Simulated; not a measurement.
# Fe on the Si site in SiC: how the atoms around it move

Fe on the Si site in SiC, a crystal with space group F4̄3m: charge state −1, in a supercell of 54 atoms whose total spin moment was set to 1 μB. The atoms were relaxed with r²SCAN.

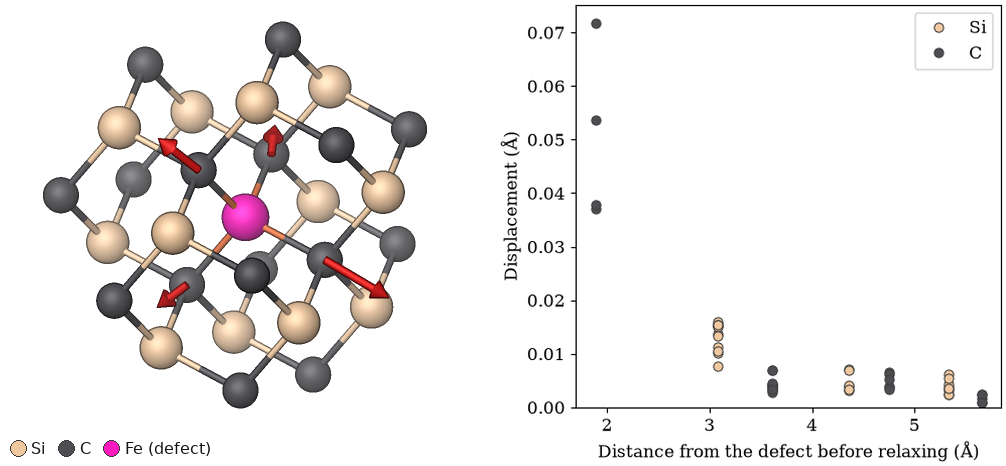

Left: the surroundings of the defect before relaxing, with arrows 21 times as long as the displacements. Right: how far each other atom moves.

The nearest neighbours of the Fe atom are four C. Their distance from it grows from 1.89 to 1.94 Å on average. The largest displacement of another atom is 0.07 Å; beyond 4.6 Å, half the shortest distance between a defect and its periodic image, no atom moves by more than 0.01 Å.

Run time: 15 min on 4 threads of Arm Neoverse V1, shared host (relaxation of atoms, r2SCAN, spin-polarised, FeSi26C27, 54 atoms, charge -1, k-mesh 2×2×2, cutoff 500 eV).
